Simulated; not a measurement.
## Geometry relaxation of CH5FGe

CH5FGe, SMILES [CH3][GeH2][F], computed with HF/LANL2DZ, RHF, core potentials LANL2DZ.

The geometry comes from this level: PBE0-D4/def2-TZVP. Figures and captions count atoms from 1; the log counts them from 0 in places.

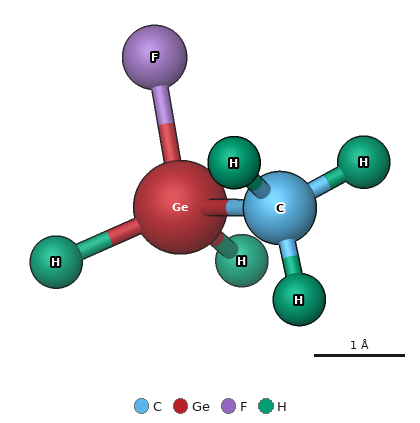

Fig. 1: The starting structure (ball-and-stick view, seen at a tilt). Sticks mark near contacts. Bond lengths as drawn: C–Ge 1.94 Å, C–H 1.09 Å, F–Ge 1.75 Å and Ge–H 1.54 Å.

## Input file
```yaml
basis:
  gaussian: {orbitals: LANL2DZ.json}
crystal:
  periodic: [false, false, false]
  atoms:
    - {symbol: C, position_ang: [-0.598200, 0.789100, -0.332100]}
    - {symbol: Ge, position_ang: [0.468300, -0.734500, 0.207400]}
    - {symbol: F, position_ang: [1.437000, -0.203900, 1.562200]}
    - {symbol: H, position_ang: [-1.229500, 0.526100, -1.183100]}
    - {symbol: H, position_ang: [0.052600, 1.615500, -0.619000]}
    - {symbol: H, position_ang: [-1.235200, 1.108200, 0.493200]}
    - {symbol: H, position_ang: [1.473200, -1.188800, -0.864100]}
    - {symbol: H, position_ang: [-0.368100, -1.911600, 0.735600]}
hamiltonian: {xc: hf}
relax: {}
```

Launched with:
```bash
dft run run.yaml --threads 1 --pin off --max-ram 2610MiB --events-out events.jsonl --progress --plain --runs-dir runs
```

## The program's output
```
The last accepted step is kept in runs//last_step.txt (removed where the run ends without a failure and the disk answers)
Functional definition: HF
  name "HF"
  exchange = exact_x
  correlation = 0
468 factors; integrals over basis functions are off by at most 3.0e-4 eV
mean field evaluation 1: about -3913.1387 eV, gradient 3.0e1 eV
mean field evaluation 2: about -3913.1402 eV, gradient 3.0e1 eV
mean field evaluation 4: about -3915.1294 eV, gradient 2.0e0 eV
mean field evaluation 8: about -3915.1449 eV, gradient 1.3e-4 eV
mean field -3915.14491275 eV, -143.8789217631 hartree, gradient 1.4e-5 eV, S^2 0.000000; 0 other end points of the search recorded, 0 dependent functions left out
the calculation of the forces begins
reference -3915.14491275 eV, -143.8789217631 hartree; 12, 12 occupied and 24, 24 virtual orbitals, 468 factors
relax step   1: F+E_penalty+E_count = -3915.14491275 eV  Δ(F+E_penalty+E_count) = +0.000e0 eV  max|allowed force component| = 4.292e-1 eV/Å  Δτ_max = 0.0000 Å  (25 SCF iters, accepted)
these checks for a lower state are left out or cut short: starts, cluster_reference, orbital_swaps, neighbouring_geometries, increment
468 factors; integrals over basis functions are off by at most 3.1e-4 eV
mean field evaluation 16: about -3915.1549 eV, gradient 2.3e-4 eV
mean field -3915.15494632 eV, -143.8792904899 hartree, gradient 1.2e-5 eV, S^2 0.000000; 0 other end points of the search recorded, 0 dependent functions left out
the calculation of the forces begins
reference -3915.15494632 eV, -143.8792904899 hartree; 12, 12 occupied and 24, 24 virtual orbitals, 468 factors
relax step   2: F+E_penalty+E_count = -3915.15494632 eV  Δ(F+E_penalty+E_count) = -1.003e-2 eV  max|allowed force component| = 2.181e-1 eV/Å  Δτ_max = 0.0207 Å  (24 SCF iters, accepted)
these checks for a lower state are left out or cut short: starts, cluster_reference, orbital_swaps, neighbouring_geometries, increment
468 factors; integrals over basis functions are off by at most 3.1e-4 eV
mean field -3915.15636342 eV, -143.8793425675 hartree, gradient 1.2e-5 eV, S^2 0.000000; 0 other end points of the search recorded, 0 dependent functions left out
the calculation of the forces begins
reference -3915.15636342 eV, -143.8793425675 hartree; 12, 12 occupied and 24, 24 virtual orbitals, 468 factors
relax step   3: F+E_penalty+E_count = -3915.15636342 eV  Δ(F+E_penalty+E_count) = -1.417e-3 eV  max|allowed force component| = 5.455e-2 eV/Å  Δτ_max = 0.0059 Å  (25 SCF iters, accepted)
these checks for a lower state are left out or cut short: starts, cluster_reference, orbital_swaps, neighbouring_geometries, increment
468 factors; integrals over basis functions are off by at most 3.1e-4 eV
mean field evaluation 32: about -3915.1565 eV, gradient 1.2e-5 eV
mean field -3915.15651321 eV, -143.8793480720 hartree, gradient 1.2e-5 eV, S^2 0.000000; 0 other end points of the search recorded, 0 dependent functions left out
the calculation of the forces begins
reference -3915.15651321 eV, -143.8793480720 hartree; 12, 12 occupied and 24, 24 virtual orbitals, 468 factors
relax step   4: F+E_penalty+E_count = -3915.15651321 eV  Δ(F+E_penalty+E_count) = -1.498e-4 eV  max|allowed force component| = 6.784e-3 eV/Å  Δτ_max = 0.0029 Å  (25 SCF iters, accepted)
```

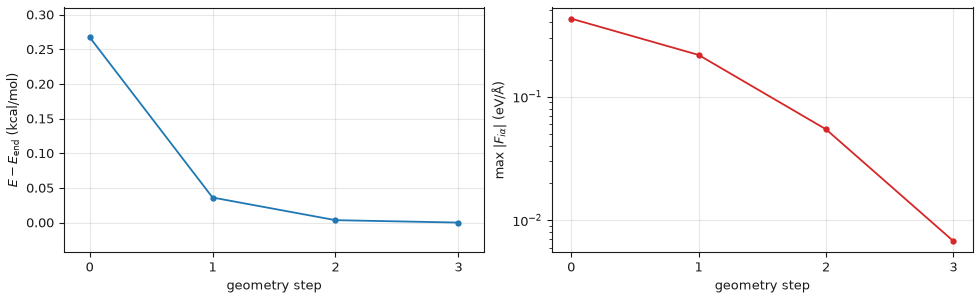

Fig. 2: Progress of the relaxation, step by step (the first geometry is step 0 here and step 1 in the log).

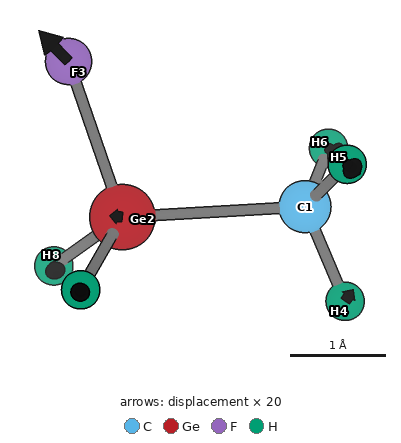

Fig. 3: The starting structure with the displacements as black arrows, magnified 20 times (ball-and-stick view, seen at a tilt). The two geometries are laid on each other by the best rigid fit. After 3 geometry steps the energy has fallen by 0.27 kcal/mol. The largest force component goes from 0.43 to 0.0068 eV/Å. The atom that moves furthest after the best rigid fit is F3 (0.023 Å). Largest moves by element: F 0.023 Å, H 0.014 Å, Ge 0.007 Å, C 0.003 Å. Distances before and after: Ge2–F3 1.748 → 1.766 Å, Ge2–H7 1.538 → 1.528 Å, C1–Ge2 1.936 → 1.945 Å, C1–H4 1.092 → 1.084 Å. (Atoms are counted from 1 in the order of the input.)

```
468 factors; integrals over basis functions are off by at most 3.1e-4 eV
mean field -3915.15651321 eV, -143.8793480720 hartree, gradient 1.2e-5 eV, S^2 0.000000; 1 other end points of the search recorded, 0 dependent functions left out
the calculation of the forces begins
reference -3915.15651321 eV, -143.8793480720 hartree; 12, 12 occupied and 24, 24 virtual orbitals, 468 factors
Total energy: -3915.15651321 eV, -143.8793480720 hartree
Atom 0 at    -0.600178     0.788223    -0.334831 Å, force     0.001847     0.002306     0.002999 eV/Å
Atom 1 at     0.472784    -0.739468     0.210174 Å, force     0.003841    -0.006784     0.001748 eV/Å
Atom 2 at     1.452365    -0.206477     1.579674 Å, force    -0.004702     0.002869    -0.004225 eV/Å
Atom 3 at    -1.230285     0.533150    -1.179434 Å, force     0.000277     0.000595     0.000770 eV/Å
Atom 4 at     0.038379     1.615129    -0.620113 Å, force    -0.000587     0.001549    -0.000952 eV/Å
Atom 5 at    -1.234099     1.114299     0.480474 Å, force    -0.001241     0.001233    -0.000070 eV/Å
Atom 6 at     1.463698    -1.193802    -0.860697 Å, force     0.000373    -0.000783    -0.000038 eV/Å
Atom 7 at    -0.362565    -1.910954     0.724852 Å, force     0.000192    -0.000985    -0.000231 eV/Å
Dipole moment:    -0.450438    -0.080499    -0.555347 e Å
```

## Trajectory as extended XYZ (Å, eV, eV/Å), 4 frames, from step=1 to step=4
```
8
Properties=species:S:1:pos:R:3:forces:R:3 step=1 energy=-3915.14491
C    -0.5982    0.7891   -0.3321   -0.1756   0.1597  -0.1314
Ge    0.4683   -0.7345    0.2074   -0.0796  -0.4292  -0.2873
F     1.4370   -0.2039    1.5622    0.2705   0.1523   0.3804
H    -1.2295    0.5261   -1.1831    0.1289   0.1458   0.2164
H     0.0526    1.6155   -0.6190   -0.2305  -0.1602   0.0792
H    -1.2352    1.1082    0.4932    0.1499  -0.0095  -0.2491
H     1.4732   -1.1888   -0.8641   -0.1441   0.0267   0.0938
H    -0.3681   -1.9116    0.7356    0.0805   0.1143  -0.1019
8
Properties=species:S:1:pos:R:3:forces:R:3 step=2 energy=-3915.15495
C    -0.5990    0.7864   -0.3342   -0.0579   0.1083  -0.0187
Ge    0.4763   -0.7369    0.2155   -0.1364  -0.1368  -0.2181
F     1.4506   -0.2050    1.5778    0.1091   0.0631   0.1540
H    -1.2317    0.5363   -1.1805    0.0526  -0.0278   0.0485
H     0.0380    1.6162   -0.6201   -0.0160  -0.0365   0.0167
H    -1.2352    1.1148    0.4801    0.0314  -0.0180  -0.0237
H     1.4608   -1.1985   -0.8599    0.0108   0.0249   0.0189
H    -0.3597   -1.9132    0.7214    0.0064   0.0229   0.0223
8
Properties=species:S:1:pos:R:3:forces:R:3 step=3 energy=-3915.15636
C    -0.5989    0.7876   -0.3336   -0.0165   0.0208  -0.0097
Ge    0.4739   -0.7402    0.2112   -0.0455  -0.0048  -0.0545
F     1.4506   -0.2049    1.5780    0.0401   0.0131   0.0522
H    -1.2287    0.5326   -1.1783   -0.0035  -0.0060  -0.0065
H     0.0374    1.6161   -0.6197    0.0123  -0.0090   0.0023
H    -1.2345    1.1154    0.4798    0.0052  -0.0115   0.0086
H     1.4629   -1.1949   -0.8613    0.0057  -0.0007   0.0025
H    -0.3626   -1.9117    0.7240    0.0022  -0.0020   0.0052
8
Properties=species:S:1:pos:R:3:forces:R:3 step=4 energy=-3915.15651
C    -0.6002    0.7882   -0.3348    0.0018   0.0023   0.0030
Ge    0.4728   -0.7395    0.2102    0.0038  -0.0068   0.0017
F     1.4524   -0.2065    1.5797   -0.0047   0.0029  -0.0042
H    -1.2303    0.5332   -1.1794    0.0003   0.0006   0.0008
H     0.0384    1.6151   -0.6201   -0.0006   0.0015  -0.0010
H    -1.2341    1.1143    0.4805   -0.0012   0.0012  -0.0001
H     1.4637   -1.1938   -0.8607    0.0004  -0.0008   0.0000
H    -0.3626   -1.9110    0.7249    0.0002  -0.0010  -0.0002
```

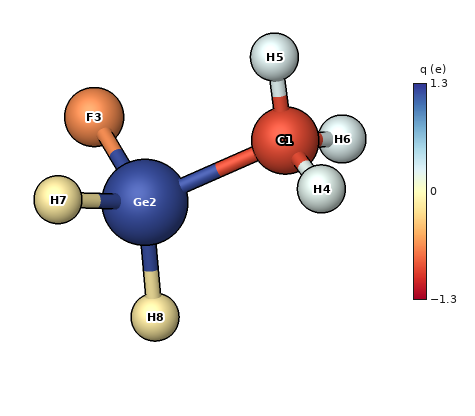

Fig. 4: Mulliken charges, as the colour of each atom (ball-and-stick view, seen at a tilt; atoms are numbered from 1 in the order of the input). By element: C −0.92, Ge +1.20, F −0.64 and H −0.16 to +0.24 e.

## Summary

| quantity | value |
| --- | --- |
| outcome | converged |
| total energy | −143.879348 hartree |
| basis functions | 36 |
| largest force | 0.008 eV/Å |
| SCF solution under orbital rotations | stable |
| dipole moment | 3.46 D |
| hardware | 1 thread of AMD EPYC (Zen 5), 128 GiB of memory available, shared host |
| wall time | 1.4 s |
| peak memory | 0.13 GiB |
